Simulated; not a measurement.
# Electron transmission: Al chain with one Ag atom in line

The transmission of an Al chain with one Ag atom in line, at zero bias (PBE). The grey steps count the channels that the perfect lead has open at each energy, the most that could pass. Both spins are treated alike.

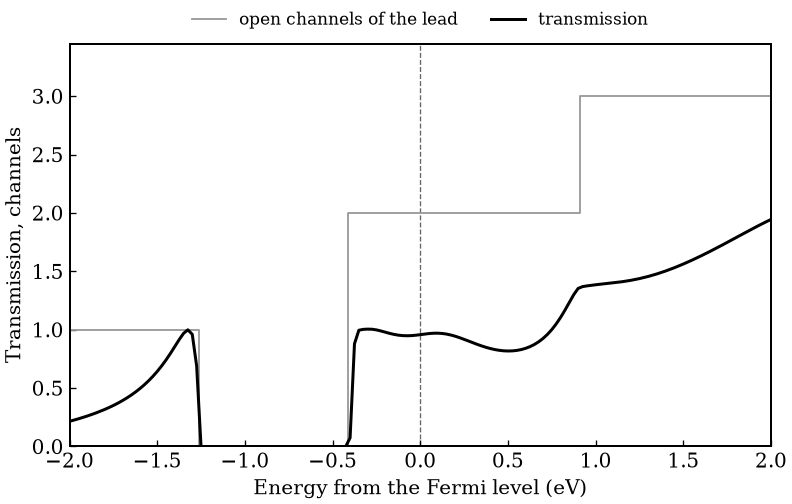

At the Fermi level the lead offers two channels for each spin, of which 0.958 gets through. That makes a conductance of 0.958 G₀ (G₀ = 2e²/h). The leads are straight, evenly spaced chains, which a free chain of such atoms needn't be. Between the leads the chain isn't straight: an atom stands 0.9 Å off the axis.

Unless a measurement is named, the values are calculated.

Measured cost: 41 s on 4 threads of Intel Xeon 6975P-C (Granite Rapids), shared host (SCF and transmission, PBE, Al14Ag, 15 atoms, k-mesh 1×1×2, cutoff 420 eV).
